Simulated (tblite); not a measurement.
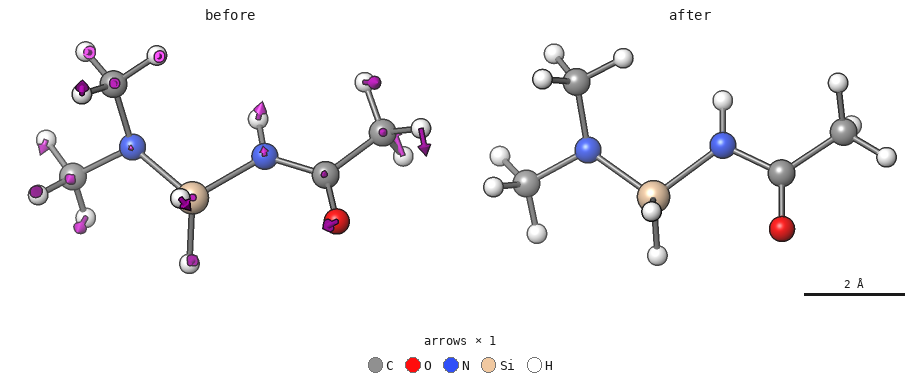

The structure of C4H12N2OSi before (left) and after (right) a relaxation, at one scale. The purple arrows give the displacements, at their true length.

A ball-and-stick model, seen face on.

The calculation used tblite, GFN2-xTB geometry optimisation, gas phase. 

Question: Summarise the run.

Answer: Over 135 geometry steps the energy falls by 30.0 kJ/mol. The atom that moves furthest after the best rigid fit is an H atom (0.92 Å). By element the largest moves are H 0.92 Å, O 0.53 Å, C 0.33 Å, N 0.23 Å, Si 0.14 Å. Near-neighbour distances that change, for instance: O–Si 3.044 → 2.709 Å, C–N 1.477 → 1.444 Å, H–Si 1.485 → 1.456 Å, C–O 1.240 → 1.215 Å. Among the angles between lasting bonds that change: Si–N–H 114.4° → 126.4°, N–Si–H 107.6° → 115.9°, C–N–Si 121.7° → 114.0°. Among other motions, groups turn about C–C by about 25°, N–Si by about 20°. Cost: 1.6 s on 1 thread of Arm Neoverse N1, on a shared host.
